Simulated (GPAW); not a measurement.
# SnS: crystal density minus free atoms

SnS (space group Fm3̄m, No. 225), a = 5.782 Å. Plotted is the PBE density from GPAW (a 450 eV cutoff and 6 × 6 × 6 k-points) minus the superposed densities of free spherical atoms, in a plane that holds the shortest Sn–S distance. The geometry is the one relaxed with PBE. Red marks more electrons than in the free atoms, blue fewer; grey discs hide the 0.65 Å about each nucleus in or near the plane.

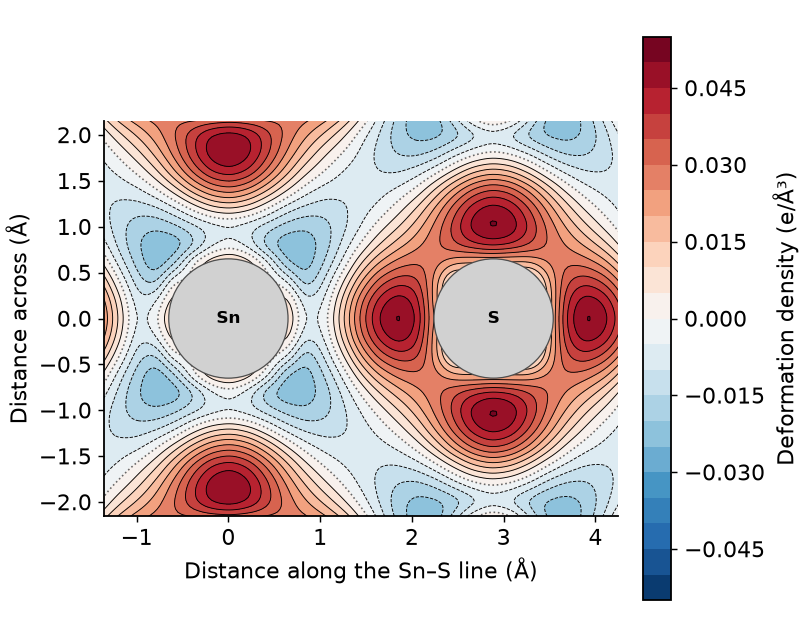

Sn and S are 2.89 Å apart. Along the line between them the deformation density peaks 0.97 Å from S, at 0.053 e/Å³; halfway it is 0.032 e/Å³. Counted over the region closer to an atom than to any other, the charges are S −0.28 e and Sn +0.28 e (positive where electrons were lost). The structure is taken as given: this run doesn't tell whether it is the form that the compound takes at room conditions.

Unless a measurement is named, the values are calculated.

Measured cost: 5.7 s on 4 MPI ranks of Intel Xeon Platinum 8375C at 2.90GHz (Ice Lake), shared host (GPAW, SCF and density, PBE, SnS, 2 atoms, k-mesh 6×6×6, cutoff 450 eV).
